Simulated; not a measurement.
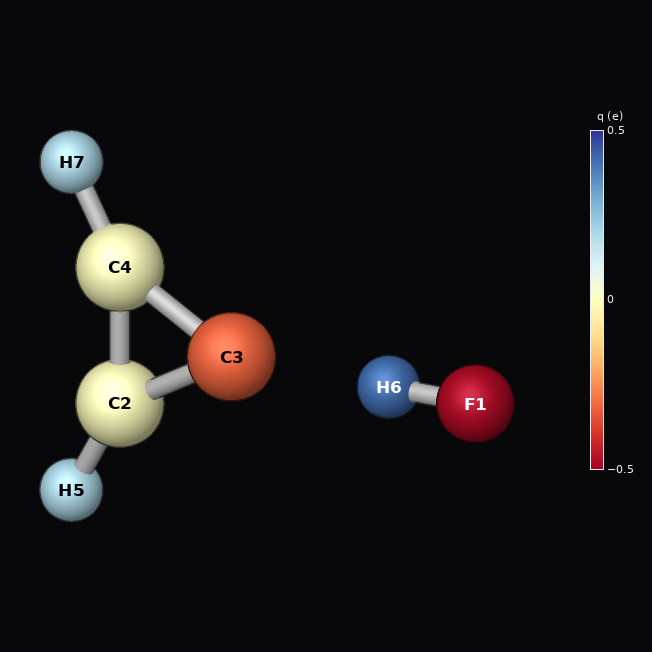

Atoms are coloured by their Mulliken charges. The geometry was computed by an optimisation with PBE0-D4/def2-TZVP. No frequency run is at hand to confirm it as a minimum. Properties computed with RKS PBE0-D4/def2-TZVP.

Q: Which atom carries the highest charge (most positive or least negative)?

A: H6 (0.41 e).

Q: And the lowest?

A: F1 (−0.47 e).

Give the Mulliken charges atom by atom.

| atom | value (e) |
| --- | --- |
| F1 | −0.47 |
| C2 | 0.00 |
| C3 | −0.31 |
| C4 | 0.00 |
| H5 | 0.19 |
| H6 | 0.41 |
| H7 | 0.19 |

Mulliken values depend strongly on the basis set and can even reverse the polarity of a bond.

Timing: the PBE0-D4/def2-TZVP run behind this (7 atoms in its input) took 15 s on 2 threads of Arm Neoverse V1. The host was shared, so the time is rough. The program was a development build.
